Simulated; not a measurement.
## Single-point calculation, with input and output: Ga₄₇HfO₇₂ (charge −1) (part 1 of 2)

System: Ga₄₇HfO₇₂ (defect cell, 120 atoms in the cell, total charge −1).
Method: DFT, HSE06, PAW, plane waves (unnamed code).

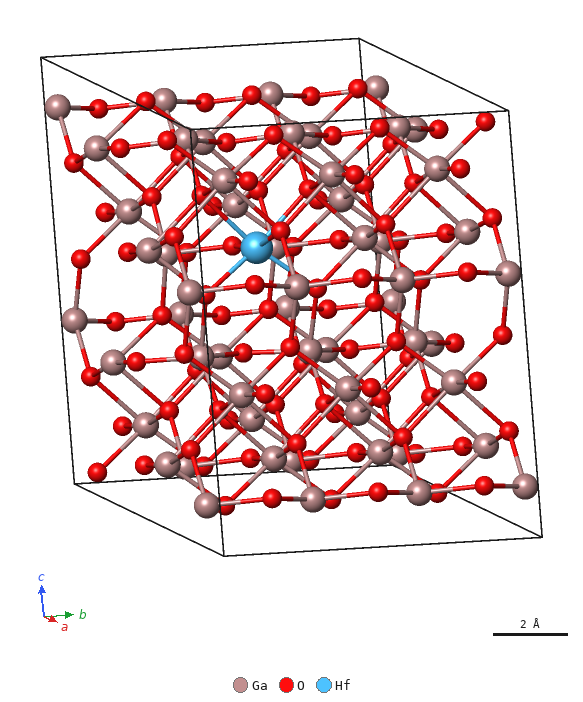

*The structure as given in the input (ball-and-stick view of the cell of the calculation, seen slightly off an axis).*

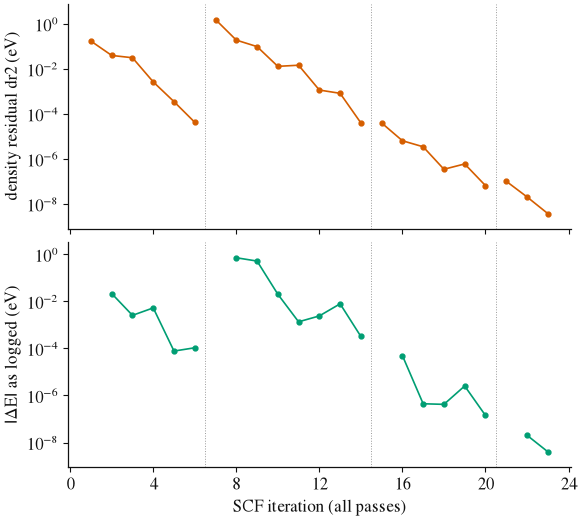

*Convergence of the self-consistent field: density residual dr2 and size of the energy change against the SCF iteration. The run starts with a semilocal functional; after that each stretch between dotted lines is one SCF of the hybrid functional between two exact rebuilds of the exchange operator by the outer loop. Early passes are stopped at a loose threshold.*

The passes take 6, 8, 6 and 3 iterations.

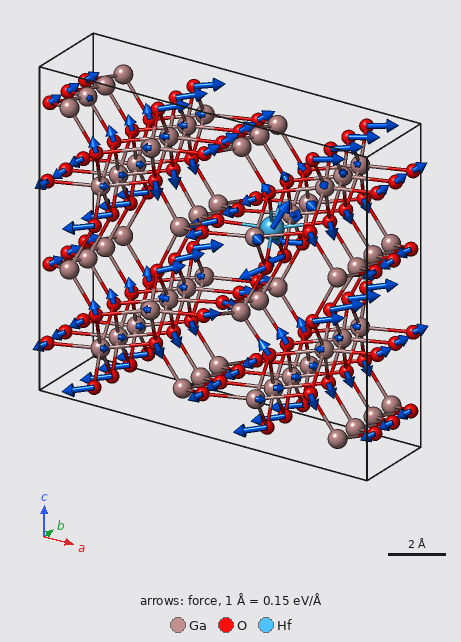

*Forces on the atoms as blue arrows (ball-and-stick view of the cell of the calculation, seen slightly off an axis); the smallest are left out.*

The largest act on O74, O102, O104 (0.19 eV/Å); O106 (0.19 eV/Å); Hf120 (0.18 eV/Å); O49, O51, O53, O66, O67, O68 and 7 more (0.18 eV/Å), among others. Atoms are counted from 1 in the order of the input and aren't labelled in the picture. 

These pictures come from the run below.

### Input file
```yaml
crystal:
  lattice:
    - [12.277475, 0.000000, 0.000875]
    - [0.000000, 9.141769, 0.000000]
    - [-2.757181, 0.000000, 11.289146]
  atoms:
    - { symbol: Ga, position: [0.409961, 0.166535, 0.102805] }
    - { symbol: Ga, position: [0.402251, 0.162589, 0.600715] }
    - { symbol: Ga, position: [0.409958, 0.499970, 0.102797] }
    - { symbol: Ga, position: [0.402179, 0.504212, 0.600663] }
    - { symbol: Ga, position: [0.410407, 0.833238, 0.103544] }
    - { symbol: Ga, position: [0.409014, 0.833337, 0.602433] }
    - { symbol: Ga, position: [0.159036, 0.166619, 0.157045] }
    - { symbol: Ga, position: [0.159544, 0.165962, 0.658347] }
    - { symbol: Ga, position: [0.159039, 0.499931, 0.157065] }
    - { symbol: Ga, position: [0.159525, 0.500522, 0.658374] }
    - { symbol: Ga, position: [0.158991, 0.833277, 0.156853] }
    - { symbol: Ga, position: [0.159831, 0.833247, 0.657459] }
    - { symbol: Ga, position: [0.091395, 0.000075, 0.398516] }
    - { symbol: Ga, position: [0.091887, 0.999415, 0.898376] }
    - { symbol: Ga, position: [0.092099, 0.333428, 0.398397] }
    - { symbol: Ga, position: [0.091680, 0.333403, 0.898584] }
    - { symbol: Ga, position: [0.091412, 0.666752, 0.398546] }
    - { symbol: Ga, position: [0.091877, 0.667347, 0.898393] }
    - { symbol: Ga, position: [0.910273, 0.999772, 0.103919] }
    - { symbol: Ga, position: [0.909555, 0.999170, 0.602806] }
    - { symbol: Ga, position: [0.909677, 0.333329, 0.102877] }
    - { symbol: Ga, position: [0.915427, 0.333239, 0.601854] }
    - { symbol: Ga, position: [0.910219, 0.666823, 0.103860] }
    - { symbol: Ga, position: [0.909526, 0.667335, 0.602780] }
    - { symbol: Ga, position: [0.660357, 0.999418, 0.157069] }
    - { symbol: Ga, position: [0.658580, 0.994306, 0.658677] }
    - { symbol: Ga, position: [0.660443, 0.333256, 0.156423] }
    - { symbol: Ga, position: [0.660362, 0.667066, 0.157035] }
    - { symbol: Ga, position: [0.658576, 0.672317, 0.658646] }
    - { symbol: Ga, position: [0.339299, 0.999257, 0.341960] }
    - { symbol: Ga, position: [0.340867, 0.999433, 0.844193] }
    - { symbol: Ga, position: [0.339985, 0.333519, 0.341634] }
    - { symbol: Ga, position: [0.340867, 0.333455, 0.844181] }
    - { symbol: Ga, position: [0.339275, 0.667822, 0.341926] }
    - { symbol: Ga, position: [0.340835, 0.667471, 0.844195] }
    - { symbol: Ga, position: [0.587575, 0.163663, 0.389692] }
    - { symbol: Ga, position: [0.589802, 0.165959, 0.899715] }
    - { symbol: Ga, position: [0.587472, 0.503431, 0.389624] }
    - { symbol: Ga, position: [0.589760, 0.500907, 0.899669] }
    - { symbol: Ga, position: [0.590579, 0.833530, 0.396775] }
    - { symbol: Ga, position: [0.590065, 0.833417, 0.898972] }
    - { symbol: Ga, position: [0.842388, 0.166741, 0.343678] }
    - { symbol: Ga, position: [0.844429, 0.164552, 0.846448] }
    - { symbol: Ga, position: [0.842364, 0.500185, 0.343677] }
    - { symbol: Ga, position: [0.844377, 0.502337, 0.846390] }
    - { symbol: Ga, position: [0.841896, 0.833458, 0.343905] }
    - { symbol: Ga, position: [0.842402, 0.833456, 0.844759] }
    - { symbol: O, position: [0.332255, 0.166598, 0.443694] }
    - { symbol: O, position: [0.335059, 0.166884, 0.946005] }
    - { symbol: O, position: [0.332262, 0.500565, 0.443617] }
    - { symbol: O, position: [0.335027, 0.500061, 0.946004] }
    - { symbol: O, position: [0.333512, 0.833522, 0.445550] }
    - { symbol: O, position: [0.334736, 0.833462, 0.946612] }
    - { symbol: O, position: [0.327692, 0.167005, 0.219393] }
    - { symbol: O, position: [0.326467, 0.166071, 0.720764] }
    - { symbol: O, position: [0.327715, 0.499693, 0.219413] }
    - { symbol: O, position: [0.326464, 0.500541, 0.720790] }
    - { symbol: O, position: [0.326708, 0.833368, 0.218925] }
    - { symbol: O, position: [0.327833, 0.833358, 0.719938] }
    - { symbol: O, position: [0.004409, 0.167118, 0.373656] }
    - { symbol: O, position: [0.004919, 0.166269, 0.872815] }
    - { symbol: O, position: [0.004398, 0.499788, 0.373643] }
    - { symbol: O, position: [0.004868, 0.500551, 0.872703] }
    - { symbol: O, position: [0.004223, 0.833430, 0.373608] }
    - { symbol: O, position: [0.003838, 0.833408, 0.872376] }
    - { symbol: O, position: [0.166669, 0.999994, 0.055164] }
    - { symbol: O, position: [0.167792, 0.000032, 0.555423] }
    - { symbol: O, position: [0.166744, 0.333253, 0.055228] }
    - { symbol: O, position: [0.166834, 0.333234, 0.555934] }
    - { symbol: O, position: [0.166688, 0.666486, 0.055185] }
    - { symbol: O, position: [0.167851, 0.666405, 0.555447] }
    - { symbol: O, position: [0.834447, 0.000415, 0.445904] }
    - { symbol: O, position: [0.834691, 0.999369, 0.946554] }
    - { symbol: O, position: [0.833550, 0.333496, 0.446877] }
    - { symbol: O, position: [0.834866, 0.333508, 0.944632] }
    - { symbol: O, position: [0.834358, 0.666557, 0.445889] }
    - { symbol: O, position: [0.834535, 0.667541, 0.946499] }
    - { symbol: O, position: [0.172538, 0.000125, 0.280691] }
    - { symbol: O, position: [0.173665, 0.999370, 0.781691] }
    - { symbol: O, position: [0.172858, 0.333446, 0.280578] }
    - { symbol: O, position: [0.173266, 0.333388, 0.781673] }
    - { symbol: O, position: [0.172539, 0.666735, 0.280709] }
    - { symbol: O, position: [0.173651, 0.667412, 0.781697] }
    - { symbol: O, position: [0.827744, 0.999881, 0.220028] }
    - { symbol: O, position: [0.825910, 0.001025, 0.719157] }
    - { symbol: O, position: [0.827829, 0.333327, 0.219956] }
    - { symbol: O, position: [0.831782, 0.333216, 0.718965] }
    - { symbol: O, position: [0.827727, 0.666734, 0.220008] }
    - { symbol: O, position: [0.825926, 0.665510, 0.719158] }
    - { symbol: O, position: [0.497753, 0.000081, 0.128091] }
    - { symbol: O, position: [0.496204, 0.001197, 0.627270] }
    - { symbol: O, position: [0.497807, 0.333213, 0.129756] }
    - { symbol: O, position: [0.487928, 0.333402, 0.625979] }
    - { symbol: O, position: [0.497768, 0.666334, 0.128091] }
    - { symbol: O, position: [0.496237, 0.665435, 0.627296] }
    - { symbol: O, position: [0.501711, 0.998411, 0.371269] }
    - { symbol: O, position: [0.503399, 0.999879, 0.872117] }
    - { symbol: O, position: [0.504555, 0.333528, 0.377864] }
    - { symbol: O, position: [0.503929, 0.333456, 0.870917] }
    - { symbol: O, position: [0.501636, 0.668779, 0.371149] }
    - { symbol: O, position: [0.503359, 0.667060, 0.872093] }
    - { symbol: O, position: [0.667709, 0.166473, 0.054867] }
    - { symbol: O, position: [0.664441, 0.158129, 0.548578] }
    - { symbol: O, position: [0.667715, 0.499964, 0.054815] }
    - { symbol: O, position: [0.664274, 0.508488, 0.548503] }
    - { symbol: O, position: [0.667350, 0.833223, 0.054859] }
    - { symbol: O, position: [0.665626, 0.833317, 0.554130] }
    - { symbol: O, position: [0.674093, 0.166787, 0.279644] }
    - { symbol: O, position: [0.673347, 0.165003, 0.783048] }
    - { symbol: O, position: [0.674060, 0.500013, 0.279621] }
    - { symbol: O, position: [0.673321, 0.501763, 0.782948] }
    - { symbol: O, position: [0.673710, 0.833426, 0.281405] }
    - { symbol: O, position: [0.672944, 0.833419, 0.781989] }
    - { symbol: O, position: [0.996616, 0.166786, 0.127441] }
    - { symbol: O, position: [0.997994, 0.164636, 0.628699] }
    - { symbol: O, position: [0.996621, 0.499811, 0.127435] }
    - { symbol: O, position: [0.997969, 0.501817, 0.628706] }
    - { symbol: O, position: [0.997029, 0.833249, 0.128032] }
    - { symbol: O, position: [0.997083, 0.833212, 0.628647] }
    - { symbol: Hf, position: [0.656570, 0.333283, 0.650191] }
  symmetry: { detect: false }
kpoints:
  mp_grid: { grid: [1, 1, 1], shift: [0.25, 0.25, 0.25] }
hamiltonian:
  xc: hse06
total_charge: -1
scf:
  occupations: { method: fermi_dirac, width: 0.01 }
output:
  forces: true
  eigenvalues: true
  populations: true
  charged_corrections: { epsilon: 10.2 }
  eigenstates: { kpoints: [[0.25, 0.25, 0.25]], e_range: [-6.0, 6.0], localisation: true }
```

Run as:
```bash
dft run in.yaml --threads 4 --pin off --max-ram 42750MiB --runs-dir r --events-out ev --progress --plain --backend cuda --devices 0, --max-vram 37GiB
```

### Log
```
Pseudopotentials: kind: paw
Functional definition: HSE06
  parameter a = 0.25
  parameter omega = 0.11/bohr
  exchange = pbe_x - a*pbe_x_sr(omega) + a*exact_x_sr(omega)
  correlation = pbe_c
Crystal: 120 atoms, lattice volume = 1267.091 Å³
Basis set: ecut = 420 eV, 24771 PW (Γ), exchange–correlation on 180×128×160 points (8 copies of the dense FFT grid, shifted against one another)
Bands: 655, of which v1, the nominal top of the filled ones, is band 535 counted from 1 (534 counted from 0)
Symmetry: 1 space group operations
k-points: 1
Non-local potential: Ga, projectors of the file, l = 0: 2, l = 1: 2, l = 2: 3, l = 3: 1
Non-local potential: O, projectors of the file, l = 0: 2, l = 1: 2, l = 2: 1
Non-local potential: Hf, projectors of the file, l = 0: 3, l = 1: 2, l = 2: 2, l = 3: 3
PAW form: soft (Blöchl's): semilocal exchange-correlation on the pseudo side does not see the compensation charge
PAW frozen core: Ga, regenerated for the run's functional, and the local potential with it (the file was generated under x = pbe(κ = 0.804, μ = 0.2195149727645171), c = pbe(β = 0.06672455060314922))
PAW frozen core: O, regenerated for the run's functional, and the local potential with it (the file was generated under x = pbe(κ = 0.804, μ = 0.2195149727645171), c = pbe(β = 0.06672455060314922))
PAW frozen core: Hf, regenerated for the run's functional, and the local potential with it (the file was generated under x = pbe(κ = 0.804, μ = 0.2195149727645171), c = pbe(β = 0.06672455060314922))
PAW one-centre angular grid: Ga, 590 points (default); XC on 64 Gauss nodes
PAW one-centre angular grid: O, 110 points (default); XC on 96 Gauss nodes
PAW one-centre angular grid: Hf, 590 points (default); XC on 64 Gauss nodes
Initial density: superposition of atomic densities (neutral atoms scaled as one to the charged cell's electrons: chi_scale 0, normalization atom), corrected by the library's trained network
Initial wavefunctions: pseudopotential atomic-orbital guess
Functional: x = pbe(κ = 0.804, μ = 0.2195149727645171), c = pbe(β = 0.06672455060314922), warm-up for x = pbe(κ = 0.804, μ = 0.2195149727645171) + 0.25 (exact − pbe) at short range (hse, ω = 0.20786987370883472 Å⁻¹), c = pbe(β = 0.06672455060314922); HSE06 as pw.x's `hse` composes it (authors' and Libxc's form: `xc: wpbeh`)
SCF iter   1: F=—  HF=-234410.112127 eV  |F-HF|=—  |Δ(HF+E_count)|=         —  Δρ=4.65e-3  dr2=1.73e-1  ethr=1.77e-3  ⟨swp⟩=9.0  Hψ=2845  notcnv=0
preconditioner: auto → none  [insulator: Δε(μ)=0.796 eV  Ē_g=17.664 eV  σ=0.010 eV  W_gap=1.00  n_scr=394 (ndim 8)  ℏωp=34.1 eV  f_vac=0.014  D(μ)=0.00/eV (n_scr^D=0)]
SCF iter   2: F=—  HF=-234410.090489 eV  |F-HF|=—  |Δ(HF+E_count)|=   2.16e-2  Δρ=1.61e-3  dr2=4.00e-2  ethr=1.62e-5  ⟨swp⟩=10.0  Hψ=2214  notcnv=0  defer=21
SCF iter   3: F=—  HF=-234410.087926 eV  |F-HF|=—  |Δ(HF+E_count)|=   2.56e-3  Δρ=1.07e-3  dr2=3.16e-2  ethr=3.74e-6  ⟨swp⟩=8.0  Hψ=1861  notcnv=0  defer=15
iter 4 solved again at ethr=2.36e-7 eV; its pass at ethr=2.95e-6 eV (dr2=2.53e-3 eV) is discarded
SCF iter   4: F=—  HF=-234410.082619 eV  |F-HF|=—  |Δ(HF+E_count)|=   5.31e-3  Δρ=4.26e-4  dr2=2.67e-3  ethr=2.36e-7  ⟨swp⟩=7.0  Hψ=3330  notcnv=0  defer=23
SCF iter   5: F=—  HF=-234410.082697 eV  |F-HF|=—  |Δ(HF+E_count)|=   7.75e-5  Δρ=1.69e-4  dr2=3.54e-4  ethr=2.36e-7  ⟨swp⟩=7.0  Hψ=1467  notcnv=0  defer=9
SCF iter   6: F=-234410.082890 eV  HF=-234410.082804 eV  |F-HF|=8.61e-5  |Δ(HF+E_count)|=   1.07e-4  Δρ=8.17e-5  dr2=4.28e-5  ethr=3.31e-8  ⟨swp⟩=7.0  Hψ=1662  notcnv=0  defer=7
SCF 1 stopped early in 6 iterations: F = -234410.082890 eV  dr2 = 4.28e-5
  greatest PAW one-centre occupation: 0.999 electrons in one spin orbital (limit 2), on the Hf atom at site 119 (counted from 0), in its partial waves of l = 0
Initial density: handed on by an earlier stage of this run
Initial wavefunctions: those handed on with the density
Functional: x = pbe(κ = 0.804, μ = 0.2195149727645171) + 0.25 (exact − pbe) at short range (hse, ω = 0.20786987370883472 Å⁻¹), c = pbe(β = 0.06672455060314922); HSE06 as pw.x's `hse` composes it (authors' and Libxc's form: `xc: wpbeh`)
Exchange kernel: α = 0.2500, screened, ω = 0.2079 Å⁻¹, Wigner–Seitz truncation, v(0) = 933.6436 eV·Å³, q-mesh 1×1×1, nearest image of the exchange supercell L = 9.14 Å, pair-density grid 60×45×54, without the augmentation charges, whose exchange is taken in its separable form (sized by the pseudopotential files, 80×64×80 at the most), smooth part of the exchange summed in real space on grids 66×42
Frozen-core exchange: fock
SCF iter   1: F=—  HF=-234426.080727 eV  |F-HF|=—  |Δ(HF+E_count)|=         —  Δρ=1.68e-2  dr2=1.57e0  ethr=4.00e-8  ⟨swp⟩=16.0  Hψ=4110  notcnv=0
preconditioner: auto → none  [insulator: Δε(μ)=0.955 eV  Ē_g=20.811 eV  σ=0.010 eV  W_gap=1.00  n_scr=394 (ndim 8)  ℏωp=34.0 eV  f_vac=0.011  D(μ)=0.00/eV (n_scr^D=0)]
SCF iter   2: F=—  HF=-234425.359729 eV  |F-HF|=—  |Δ(HF+E_count)|=   7.21e-1  Δρ=5.55e-3  dr2=1.92e-1  ethr=4.00e-8  ⟨swp⟩=5.0  Hψ=3158  notcnv=0
SCF iter   3: F=—  HF=-234425.880504 eV  |F-HF|=—  |Δ(HF+E_count)|=   5.21e-1  Δρ=4.25e-3  dr2=9.88e-2  ethr=4.00e-8  ⟨swp⟩=6.0  Hψ=3128  notcnv=0
SCF iter   4: F=—  HF=-234425.860206 eV  |F-HF|=—  |Δ(HF+E_count)|=   2.03e-2  Δρ=1.35e-3  dr2=1.31e-2  ethr=4.00e-8  ⟨swp⟩=5.0  Hψ=2631  notcnv=0
SCF iter   5: F=—  HF=-234425.861567 eV  |F-HF|=—  |Δ(HF+E_count)|=   1.36e-3  Δρ=6.18e-4  dr2=1.47e-2  ethr=4.00e-8  ⟨swp⟩=5.0  Hψ=2567  notcnv=0
SCF iter   6: F=—  HF=-234425.859150 eV  |F-HF|=—  |Δ(HF+E_count)|=   2.42e-3  Δρ=1.03e-4  dr2=1.16e-3  ethr=4.00e-8  ⟨swp⟩=5.0  Hψ=2337  notcnv=0
SCF iter   7: F=—  HF=-234425.867073 eV  |F-HF|=—  |Δ(HF+E_count)|=   7.92e-3  Δρ=3.23e-4  dr2=8.30e-4  ethr=1.99e-8  ⟨swp⟩=6.0  Hψ=2388  notcnv=0
SCF iter   8: F=-234425.866739 eV  HF=-234425.866749 eV  |F-HF|=1.01e-5  |Δ(HF+E_count)|=   3.24e-4  Δρ=5.30e-5  dr2=4.02e-5  ethr=1.99e-8  ⟨swp⟩=4.0  Hψ=1827  notcnv=0
SCF 2 stopped early in 8 iterations: F = -234425.866739 eV  dr2 = 4.02e-5
  Residual-converged pass: ⟨swp⟩=4.0  Hψ=1670  notcnv=0  max |occ|·‖R‖ = 6.4e-6 eV (tolerance 6.7e-6 eV)  dr2=4.01e-5  dr2_onsite=7.19e-6  max |Δocc| = 0.0e0
  greatest PAW one-centre occupation: 1.003 electrons in one spin orbital (limit 2), on the Hf atom at site 119 (counted from 0), in its partial waves of l = 0
hybrid outer 1: dexx = +5.684e-1 eV, tail = 1.88e-3 eV
```

Cost: the HSE06 single point behind this (120 atoms in its input) took 97 s (wall time) on one NVIDIA H100 GPU, with 4 threads of AMD EPYC 7R13. The host was shared, so the time is rough. The unnamed code was a development build.
